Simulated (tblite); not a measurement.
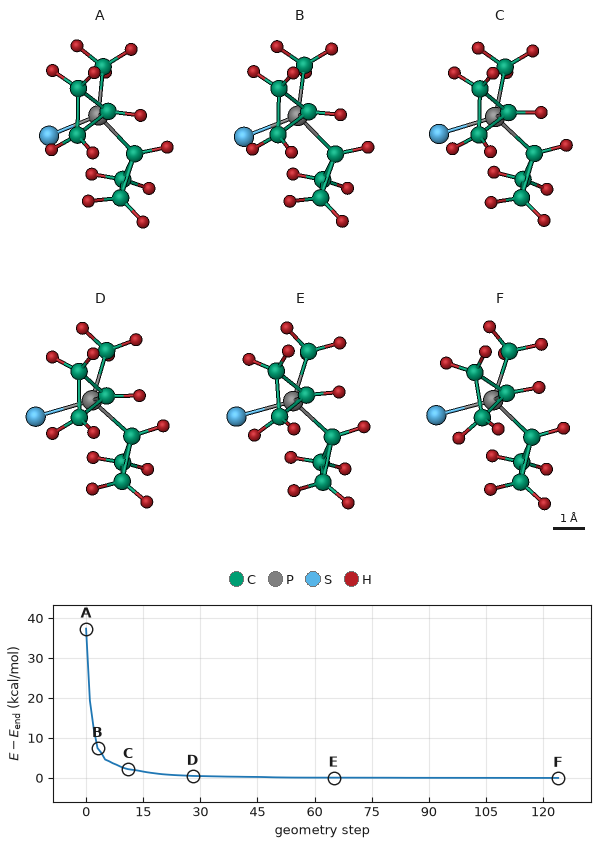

Frames of a relaxation of C7H13PS, marked on the history of the run. Style: ball-and-stick. Shown from a free direction.

Method: tblite 0.8.0, GFN2-xTB geometry optimisation, gas phase. 

What happens along the run?

Answer. The largest moves after the best rigid fit, 0.51 Å, are those of H atoms. Largest moves by element: H 0.51 Å, S 0.44 Å, C 0.21 Å, P 0.18 Å. Near-neighbour distances that change, for instance: P–S 1.751 → 1.935 Å, C–H 1.130 → 1.081 Å, C–P 1.797 → 1.838 Å, C–C 1.533 → 1.501 Å. Among the angles between lasting bonds that change: C–P–C 113.1° → 103.3°, S–P–C 106.1° → 115.4°, C–P–C 112.4° → 103.9°. Over 124 geometry steps the energy falls by 37.4 kcal/mol. Cost: 0.91 s on 1 thread of Arm Neoverse V2, with other jobs on the host. From step 0 to 3: the S atom moves most (0.17 Å), energy −29.9 kcal/mol. From step 3 to 11: the S atom moves most (0.20 Å), energy −5.28 kcal/mol. From step 11 to 28: an H atom moves most (0.24 Å), energy −1.70 kcal/mol. From step 28 to 65: an H atom moves most (0.23 Å), energy −0.43 kcal/mol. From step 65 to 124: an H atom moves most (0.17 Å), energy −0.07 kcal/mol.

```json
{"step": "0", "E − E(0), kcal/mol": "0.00"}
{"step": "1", "E − E(0), kcal/mol": "-18.01"}
{"step": "2", "E − E(0), kcal/mol": "-25.02"}
{"step": "3", "E − E(0), kcal/mol": "-29.90"}
{"step": "4", "E − E(0), kcal/mol": "-31.09"}
{"step": "5", "E − E(0), kcal/mol": "-32.77"}
{"step": "6", "E − E(0), kcal/mol": "-33.18"}
{"step": "7", "E − E(0), kcal/mol": "-33.69"}
{"step": "8", "E − E(0), kcal/mol": "-34.08"}
{"step": "9", "E − E(0), kcal/mol": "-34.53"}
{"step": "10", "E − E(0), kcal/mol": "-34.91"}
{"step": "16", "E − E(0), kcal/mol": "-35.96"}
{"step": "22", "E − E(0), kcal/mol": "-36.59"}
{"step": "28", "E − E(0), kcal/mol": "-36.87"}
{"step": "34", "E − E(0), kcal/mol": "-36.99"}
{"step": "40", "E − E(0), kcal/mol": "-37.08"}
{"step": "46", "E − E(0), kcal/mol": "-37.15"}
{"step": "52", "E − E(0), kcal/mol": "-37.26"}
{"step": "58", "E − E(0), kcal/mol": "-37.30"}
{"step": "64", "E − E(0), kcal/mol": "-37.31"}
{"step": "70", "E − E(0), kcal/mol": "-37.31"}
{"step": "76", "E − E(0), kcal/mol": "-37.32"}
{"step": "82", "E − E(0), kcal/mol": "-37.34"}
{"step": "88", "E − E(0), kcal/mol": "-37.35"}
{"step": "94", "E − E(0), kcal/mol": "-37.35"}
{"step": "100", "E − E(0), kcal/mol": "-37.36"}
{"step": "106", "E − E(0), kcal/mol": "-37.36"}
{"step": "112", "E − E(0), kcal/mol": "-37.37"}
{"step": "118", "E − E(0), kcal/mol": "-37.38"}
{"step": "124", "E − E(0), kcal/mol": "-37.38"}
```
